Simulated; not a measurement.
Si$_{2}$NH$_{3}$: phonon calculation

- system: Si$_{2}$NH$_{3}$, SMILES N#[Si][SiH3]
- method: RKS SPW92 (LDA)/def2-TZVP

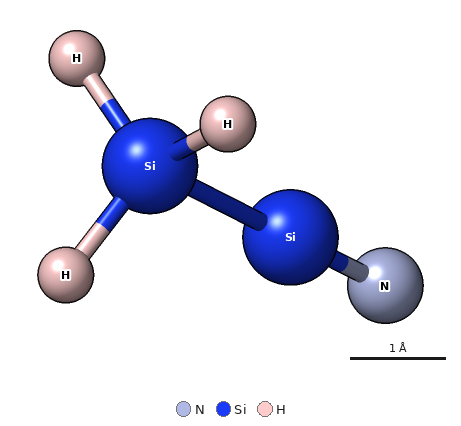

Fig. 1: The structure (ball-and-stick view, seen at a tilt).

Input file:
```yaml
crystal:
  periodic: [false, false, false]
  atoms:
    - { symbol: "N", position_ang: [1.283053, -2.449726, 1.356704] }
    - { symbol: Si, position_ang: [0.62871, -1.200447, 0.664817] }
    - { symbol: Si, position_ang: [-0.340998, 0.651062, -0.36057] }
    - { symbol: H, position_ang: [-1.559742, 0.169333, -1.073176] }
    - { symbol: H, position_ang: [0.669047, 1.207066, -1.307078] }
    - { symbol: H, position_ang: [-0.68008, 1.622712, 0.719304] }
basis:
  gaussian: { orbitals: def2-TZVP }
hamiltonian:
  xc: lda
phonons: {}
```

Run on 1 thread of Arm Neoverse V1, 24 GiB of memory available, shared host.

Launch command:
```bash
dft run input.yaml --threads 1 --pin off --max-ram 2560MiB --backend cpu --events-out ev --progress --plain --runs-dir out
```

The program's output:
```
Engine: dft, aarch64-unknown-linux-gnu
Functional definition: SPW92
  exchange = slater_x
  correlation = pw_c
791 factors; their error is unknown
mean field evaluation 1: about -17194.6636 eV, gradient 9.5e1 eV
mean field evaluation 2: about -16975.7001 eV, gradient 1.9e2 eV
mean field evaluation 4: about -17213.5213 eV, gradient 2.9e1 eV
mean field evaluation 8: about -17216.2886 eV, gradient 2.8e0 eV
mean field evaluation 16: about -17216.2961 eV, gradient 2.4e-3 eV
mean field -17216.29613154 eV, -632.6872132096 hartree, gradient 1.9e-5 eV, S^2 0.000000; 0 other end points of the search recorded, 0 dependent functions left out
the calculation of the forces begins
reference -17216.29616896 eV, -632.6872145846 hartree; 19, 19 occupied and 104, 104 virtual orbitals, 791 factors
these checks for a lower state are left out or cut short: stability, starts, cluster_reference, orbital_swaps, neighbouring_geometries, increment
791 factors; their error is unknown
mean field -17216.29610389 eV, -632.6872121935 hartree, gradient 5.4e-7 eV, S^2 0.000000; 0 other end points of the search recorded, 0 dependent functions left out
[... from here on the field's lines of each further geometry are left out, up to the last ...]
the calculation of the forces begins
reference -17216.29613759 eV, -632.6872134318 hartree; 19, 19 occupied and 104, 104 virtual orbitals, 791 factors
these checks for a lower state are left out or cut short: stability, starts, cluster_reference, orbital_swaps, neighbouring_geometries, increment
791 factors; their error is unknown
mean field -17216.29610224 eV, -632.6872121326 hartree, gradient 2.4e-6 eV, S^2 0.000000; 0 other end points of the search recorded, 0 dependent functions left out
the calculation of the forces begins
reference -17216.29613965 eV, -632.6872135075 hartree; 19, 19 occupied and 104, 104 virtual orbitals, 791 factors
Total energy: -17216.29616896 eV, -632.6872145846 hartree
Atom 0 at     1.283053    -2.449726     1.356704 Å, force     0.000033    -0.000063     0.000036 eV/Å
Atom 1 at     0.628710    -1.200447     0.664817 Å, force     0.000371    -0.000708     0.000390 eV/Å
Atom 2 at    -0.340998     0.651062    -0.360570 Å, force    -0.000317     0.000589    -0.000335 eV/Å
Atom 3 at    -1.559742     0.169333    -1.073176 Å, force     0.000302     0.000323     0.000135 eV/Å
Atom 4 at     0.669047     1.207066    -1.307078 Å, force    -0.000408    -0.000005     0.000207 eV/Å
Atom 5 at    -0.680080     1.622712     0.719304 Å, force     0.000019    -0.000136    -0.000433 eV/Å
Dipole moment:    -0.505582     0.965287    -0.534598 e Å
Vibrations: 93.66 93.68 367.49 461.54 461.55 777.76 872.55 872.58 1218.14 2165.89 2195.88 2195.88 cm⁻¹, zero-point energy 0.730056 eV
```

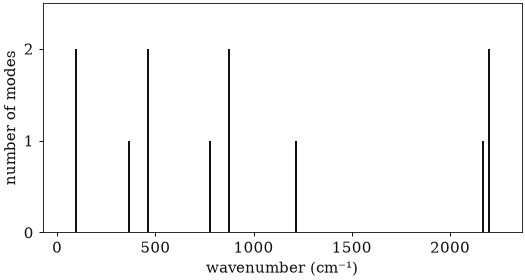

Fig. 2: Harmonic vibrational wavenumbers from the force constants; neighbouring modes closer than 10 cm⁻¹ are counted in one stick. 12 modes from 94 to 2196 cm⁻¹, none imaginary.

Key numbers:

| quantity | value |
| --- | --- |
| outcome | converged |
| total energy | −17216.2962 eV |
| mean-field energy | −17216.2962 eV |
| largest force (length of the vector) | 0.001 eV/Å |
| wall time | 40 s |
| peak memory | 0.12 GiB |
